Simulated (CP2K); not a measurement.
**C2H3BO (SMILES B1C=CO1) at wB97X-D4/cc-pVDZ (electric field (0, 0.01, 0) a.u., lebedev grid 110, ngrids 4, radial grid 75)**

What is the energy difference between two shapes of C2H3BO at wB97X-D4/cc-pVDZ (electric field (0, 0.01, 0) a.u., lebedev grid 110, ngrids 4, radial grid 75)? 

Program for the calculation: CP2K 2026.2.

5 further runs of the same task are left out: 1 that didn't finish, 4 set aside as unsound or not needed.

### 1 Starting point

The species is C2H3BO (7 atoms), meant as a singlet with charge 0. SMILES: `B1C=CO1`. The shape is that of a GFN2-xTB optimisation.

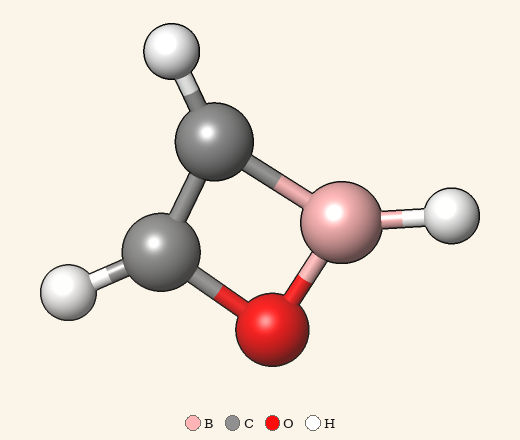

Viewed from a chosen angle; boron pink, carbon grey, oxygen red, hydrogen white.

### 2 Energy and gradient at wB97X-D4/cc-pVDZ (electric field (0, 0.01, 0) a.u., lebedev grid 110, ngrids 4, radial grid 75)

calc.inp reads:

```
&GLOBAL
  PROJECT_NAME calc
  RUN_TYPE ENERGY_FORCE
  PRINT_LEVEL MEDIUM
&END GLOBAL
&FORCE_EVAL
  METHOD Quickstep
  &DFT
    BASIS_SET_FILE_NAME ./cc_pvdz.basis
    POTENTIAL_FILE_NAME POTENTIAL
    CHARGE 0
    MULTIPLICITY 1
    ! Quickstep
    &QS
      METHOD GAPW
      EPS_DEFAULT 1.0E-10
    &END QS
    &MGRID
      CUTOFF 280
      REL_CUTOFF 40
      NGRIDS 4
    &END MGRID
    ! isolated system
    &POISSON
      PERIODIC NONE
      POISSON_SOLVER MULTIPOLE
    &END POISSON
    ! self-consistent field
    &SCF
      SCF_GUESS ATOMIC
      EPS_SCF 1.0E-06
      MAX_SCF 100
      ADDED_MOS 5
      &DIAGONALIZATION
        ALGORITHM STANDARD
      &END DIAGONALIZATION
      &MIXING
        METHOD DIRECT_P_MIXING
        ALPHA 0.4
      &END MIXING
    &END SCF
    &XC
      &XC_FUNCTIONAL
        &HYB_GGA_XC_WB97X
        &END HYB_GGA_XC_WB97X
      &END XC_FUNCTIONAL
      ! exact exchange
      &HF
        FRACTION 1.0
        &SCREENING
          EPS_SCHWARZ 1.0E-09
          SCREEN_ON_INITIAL_P F
        &END SCREENING
        &INTERACTION_POTENTIAL
          POTENTIAL_TYPE MIX_CL
          SCALE_COULOMB 0.157706
          SCALE_LONGRANGE 0.842294
          OMEGA 0.3
        &END INTERACTION_POTENTIAL
        &MEMORY
          MAX_MEMORY 1050
        &END MEMORY
      &END HF
      &VDW_POTENTIAL
        POTENTIAL_TYPE PAIR_POTENTIAL
        &PAIR_POTENTIAL
          TYPE DFTD4
          REFERENCE_FUNCTIONAL wB97X
        &END PAIR_POTENTIAL
      &END VDW_POTENTIAL
    &END XC
    &EXTERNAL_POTENTIAL
      FUNCTION A*Y
      PARAMETERS A
      VALUES -0.01
      UNITS hartree*bohr^-1
    &END EXTERNAL_POTENTIAL
    &PRINT
      &MOMENTS
        PERIODIC F
        REFERENCE COM
        MAX_MOMENT 1
      &END MOMENTS
      &MO ON
        ENERGIES T
        OCCUPATION_NUMBERS T
        NDIGITS 6
        &EACH
          QS_SCF 0
        &END EACH
        ADD_LAST NUMERIC
      &END MO
      &HIRSHFELD OFF
      &END HIRSHFELD
    &END PRINT
  &END DFT
  &SUBSYS
    ! box in angstrom
    &CELL
      ABC [angstrom] 10.1 9.4 9.7
      PERIODIC NONE
    &END CELL
    &COORD
      B     -0.805070     0.429020    -0.563820
      C      0.164830     0.428780     0.697920
      C      0.648420    -0.658940     0.108460
      O     -0.199220    -0.717590    -1.045300
      H     -1.678570     1.011600    -1.064180
      H      0.458130     0.910620     1.609130
      H      1.411480    -1.403490     0.257790
    &END COORD
    &TOPOLOGY
      &CENTER_COORDINATES
      &END CENTER_COORDINATES
    &END TOPOLOGY
    &KIND B
      BASIS_SET cc-pVDZ
      POTENTIAL ALL
      LEBEDEV_GRID 110
      RADIAL_GRID 75
    &END KIND
    &KIND C
      BASIS_SET cc-pVDZ
      POTENTIAL ALL
      LEBEDEV_GRID 110
      RADIAL_GRID 75
    &END KIND
    &KIND O
      BASIS_SET cc-pVDZ
      POTENTIAL ALL
      LEBEDEV_GRID 110
      RADIAL_GRID 75
    &END KIND
    &KIND H
      BASIS_SET cc-pVDZ
      POTENTIAL ALL
      LEBEDEV_GRID 110
      RADIAL_GRID 75
    &END KIND
  &END SUBSYS
  ! extra output
  &PRINT
    &FORCES ON
    &END FORCES
  &END PRINT
&END FORCE_EVAL
```

On the command line:

```
$ OMP_NUM_THREADS=1 cp2k.psmp -i calc.inp -o calc.out
```

What it wrote:

```text
CP2K| version string:                                       CP2K version 2026.2
[...]
 GLOBAL| Method name                                                        CP2K
[...]
 GLOBAL| Run type                                                   ENERGY_FORCE
[...]
 DFT| Spin restricted Kohn-Sham (RKS) calculation                            RKS
 DFT| Multiplicity                                                             1
[...]
 DFT| Charge                                                                   0
[...]
 FUNCTIONAL| HYB_GGA_XC_WB97X:
[...]
 QS| Method:                                                                GAPW
[...]
 QS| Density cutoff [a.u.]:                                                140.0
[...]
 QS| Relative density cutoff [a.u.]:                                        20.0
[...]
                             - Atoms:                                          7
[...]
                             - Spherical basis functions:                     71
[...]
 Number of electrons:                                                         28
[...]
     1 P_Mix/Diag. 0.40E+00    9.8     0.80243024      -179.1222388272 -1.79E+02
[...]
    19 DIIS/Diag.  0.23E-06    1.4     0.00000045      -178.0113695061 -9.09E-13
  *** SCF run converged in    19 steps ***
[...]
  Overlap energy of the core charge distribution:               0.00002066077254
  Self energy of the core charge distribution:               -151.61937315138604
  Core Hamiltonian energy:                                    -26.01813893909909
  Hartree energy:                                              54.19007189635894
  Exchange-correlation energy:                                 -5.50970015637858
  Hartree-Fock Exchange energy:                                -7.41957171264758
  Dispersion energy:                                           -0.00840454632136
[...]
                     Mulliken Population Analysis
 #  Atom  Element  Kind  Atomic population                           Net charge
       1     B        1          4.815606                              0.184394
       2     C        2          6.138359                             -0.138359
       3     C        2          5.805231                              0.194769
       4     O        3          8.230432                             -0.230432
       5     H        4          1.023062                             -0.023062
       6     H        4          0.973137                              0.026863
       7     H        4          1.014173                             -0.014173
 # Total charge                             28.000000                  0.000000
[...]
  Dipole moment [Debye]
    X=  0.4743368E+00 Y=  0.9934820E+00 Z=  0.1152960E+01  Total=      1.5941512
  Decoupling Energy:                                               0.0001129118
 ENERGY| Total FORCE_EVAL ( QS ) energy [hartree]           -178.011369506100294
 FORCES| Atomic forces [hartree/bohr]
 FORCES|   Atom     x               y               z               |f|
 FORCES|      1  1.51939376E-02  3.48580970E-03  1.76892118E-02   2.35778460E-02
 FORCES|      2 -1.10060242E-03  3.11610325E-03  6.07450634E-03   6.91527674E-03
 FORCES|      3 -1.50125504E-02  1.35882365E-02 -3.42759434E-03   2.05369239E-02
 FORCES|      4  5.88915488E-03 -2.92239084E-02 -2.30171017E-02   3.76630580E-02
 FORCES|      5 -1.41343367E-02  8.71965139E-03 -7.29287100E-03   1.81382955E-02
 FORCES|      6  1.81157608E-03  7.48317941E-03  8.73379678E-03   1.16429802E-02
 FORCES|      7  9.06588484E-03 -8.71226551E-03  4.98540329E-06   1.25735382E-02
 FORCES| Sum     1.71306388E-03 -1.54319363E-03 -1.23506675E-03
 FORCES| Total atomic force                                       2.61561165E-03
[...]
```

It took 67 s on 1 thread of AMD EPYC 7R43 (Zen 3), shared host; peak memory 0.59 GiB.

### 3 The distorted shape

gas.inp reads:

```
&GLOBAL
   PROJECT_NAME gas
   RUN_TYPE ENERGY_FORCE
   PRINT_LEVEL MEDIUM
&END GLOBAL
&FORCE_EVAL
   METHOD QUICKSTEP
   &DFT
      BASIS_SET_FILE_NAME ./cc_pvdz.basis
      POTENTIAL_FILE_NAME POTENTIAL
      CHARGE 0
      MULTIPLICITY 1
      &QS
         METHOD GAPW
         EPS_DEFAULT 1.0E-10
      &END QS
      &MGRID
         CUTOFF 280
         REL_CUTOFF 40
         NGRIDS 4
      &END MGRID
      &POISSON
         PERIODIC NONE
         POISSON_SOLVER MULTIPOLE
      &END POISSON
      # self-consistent field
      &SCF
         SCF_GUESS ATOMIC
         EPS_SCF 1.0E-06
         MAX_SCF 100
         ADDED_MOS 5
         &DIAGONALIZATION
            ALGORITHM STANDARD
         &END DIAGONALIZATION
         &MIXING
            METHOD DIRECT_P_MIXING
            ALPHA 0.4
         &END MIXING
      &END SCF
      &XC
         &XC_FUNCTIONAL
            &HYB_GGA_XC_WB97X
            &END HYB_GGA_XC_WB97X
         &END XC_FUNCTIONAL
         &HF
            FRACTION 1.0
            &SCREENING
               EPS_SCHWARZ 1.0E-09
               SCREEN_ON_INITIAL_P F
            &END SCREENING
            &INTERACTION_POTENTIAL
               POTENTIAL_TYPE MIX_CL
               SCALE_COULOMB 0.157706
               SCALE_LONGRANGE 0.842294
               OMEGA 0.3
            &END INTERACTION_POTENTIAL
            &MEMORY
               MAX_MEMORY 1050
            &END MEMORY
         &END HF
         &VDW_POTENTIAL
            POTENTIAL_TYPE PAIR_POTENTIAL
            &PAIR_POTENTIAL
               TYPE DFTD4
               REFERENCE_FUNCTIONAL wB97X
            &END PAIR_POTENTIAL
         &END VDW_POTENTIAL
      &END XC
      &EXTERNAL_POTENTIAL
         FUNCTION A*Y
         PARAMETERS A
         VALUES -0.01
         UNITS hartree*bohr^-1
      &END EXTERNAL_POTENTIAL
      &PRINT
         &MOMENTS
            PERIODIC F
            REFERENCE COM
            MAX_MOMENT 1
         &END MOMENTS
         &MO ON
            ENERGIES T
            OCCUPATION_NUMBERS T
            NDIGITS 6
            &EACH
               QS_SCF 0
            &END EACH
            ADD_LAST NUMERIC
         &END MO
         &HIRSHFELD OFF
         &END HIRSHFELD
      &END PRINT
   &END DFT
   # atoms, cell and kinds
   &SUBSYS
      &CELL
         ABC [angstrom] 10.1 9.4 9.7
         PERIODIC NONE
      &END CELL
      &COORD
         B     -0.773936     0.432369    -0.556956
         C      0.203737     0.449613     0.692016
         C      0.672862    -0.618771     0.109619
         O     -0.206287    -0.714615    -1.053971
         H     -1.675730     1.000210    -1.075507
         H      0.447262     0.881187     1.581147
         H      1.396600    -1.392386     0.272124
      &END COORD
      &TOPOLOGY
         &CENTER_COORDINATES
         &END CENTER_COORDINATES
      &END TOPOLOGY
      &KIND B
         BASIS_SET cc-pVDZ
         POTENTIAL ALL
         LEBEDEV_GRID 110
         RADIAL_GRID 75
      &END KIND
      &KIND C
         BASIS_SET cc-pVDZ
         POTENTIAL ALL
         LEBEDEV_GRID 110
         RADIAL_GRID 75
      &END KIND
      &KIND O
         BASIS_SET cc-pVDZ
         POTENTIAL ALL
         LEBEDEV_GRID 110
         RADIAL_GRID 75
      &END KIND
      &KIND H
         BASIS_SET cc-pVDZ
         POTENTIAL ALL
         LEBEDEV_GRID 110
         RADIAL_GRID 75
      &END KIND
   &END SUBSYS
   &PRINT
      &FORCES ON
      &END FORCES
   &END PRINT
&END FORCE_EVAL
```

On the command line:

```
$ OMP_NUM_THREADS=1 cp2k.psmp -i gas.inp -o gas.out
```

What it wrote (excerpt; [...] marks lines left out):

```text
CP2K| version string:                                       CP2K version 2026.2
[...]
 GLOBAL| Method name                                                        CP2K
[...]
 GLOBAL| Run type                                                   ENERGY_FORCE
[...]
 DFT| Spin restricted Kohn-Sham (RKS) calculation                            RKS
 DFT| Multiplicity                                                             1
[...]
 DFT| Charge                                                                   0
[...]
 FUNCTIONAL| HYB_GGA_XC_WB97X:
[...]
 QS| Method:                                                                GAPW
[...]
 QS| Density cutoff [a.u.]:                                                140.0
[...]
 QS| Relative density cutoff [a.u.]:                                        20.0
[...]
                             - Atoms:                                          7
[...]
                             - Spherical basis functions:                     71
[...]
 Number of electrons:                                                         28
[...]
     1 P_Mix/Diag. 0.40E+00    6.4     0.79737476      -179.1702826161 -1.79E+02
[...]
    19 DIIS/Diag.  0.22E-06    1.2     0.00000043      -178.0070584679 -1.08E-12
  *** SCF run converged in    19 steps ***
[...]
  Overlap energy of the core charge distribution:               0.00002544339959
  Self energy of the core charge distribution:               -151.61937315138604
  Core Hamiltonian energy:                                    -25.94540525247962
  Hartree energy:                                              54.13262333832954
  Exchange-correlation energy:                                 -5.52840049488041
  Hartree-Fock Exchange energy:                                -7.42515001316208
  Dispersion energy:                                           -0.00837302698455
[...]
                     Mulliken Population Analysis
 #  Atom  Element  Kind  Atomic population                           Net charge
       1     B        1          4.834799                              0.165201
       2     C        2          6.089919                             -0.089919
       3     C        2          5.794756                              0.205244
[...]
 ENERGY| Total FORCE_EVAL ( QS ) energy [hartree]           -178.007058467878437
[...]
```

Wall time 57 s (1 thread of AMD EPYC 7R43 (Zen 3), shared host); peak memory 0.6 GiB.

### 4 What came out

Level: wB97X-D4/cc-pVDZ (electric field (0, 0.01, 0) a.u., lebedev grid 110, ngrids 4, radial grid 75).

| quantity | value |
| --- | --- |
| first shape: total energy | -178.01137 Eh |
| first shape: dipole moment | 1.59 D |
| first shape: dispersion energy | -22.07 kJ/mol |
| first shape: largest force on an atom | 1.937 eV/Å |
| distorted shape: total energy | -178.00706 Eh |
| distorted shape: dipole moment | 1.76 D |
| distorted shape: dispersion energy | -21.98 kJ/mol |
| distorted shape: largest force on an atom | 3.097 eV/Å |
| energy change with the atoms displaced | 0.117 eV |

What this shows: With the atoms displaced the energy rises by 0.12 eV (2.7 kcal/mol). The first shape isn't relaxed at this level, so the change isn't measured from a minimum. The largest force (first shape) is 1.94 eV/Å: the shape isn't a stationary point for this species at this level.
